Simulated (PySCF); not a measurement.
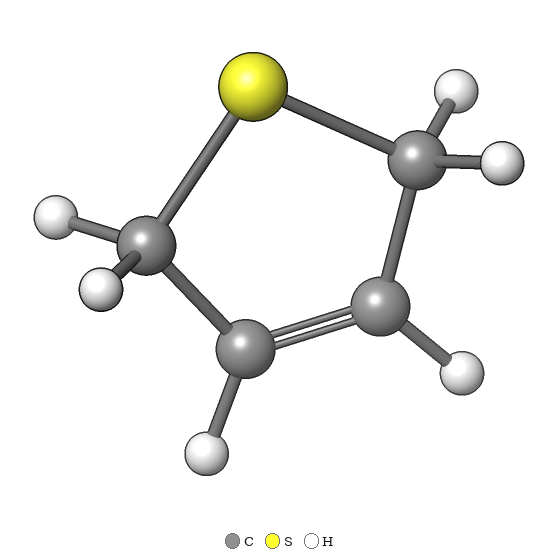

The picture comes from a calculation with PySCF.

The picture shows a molecular structure as a ball-and-stick model. Double and triple bonds are drawn as two and three sticks.

> Give the formula.

C4H6S, 11 atoms: 4 carbon, 6 hydrogen and 1 sulfur.

> Describe its rings.

Independent rings (smallest set): 1 of 5 members.

> Which point group does it belong to?

C2v.

> Count the bonded pairs by element.

6 C–H, 3 C–C, 2 C–S.

> How many sets of symmetry-equivalent atoms are there?

5: 2 C, 2 C, 1 S, 2 H, 4 H.

The PBE0-D3(BJ)/def2-SVP geometry optimisation behind this (11 atoms in its input) took 15 s (wall time) on one thread (processor not recorded).
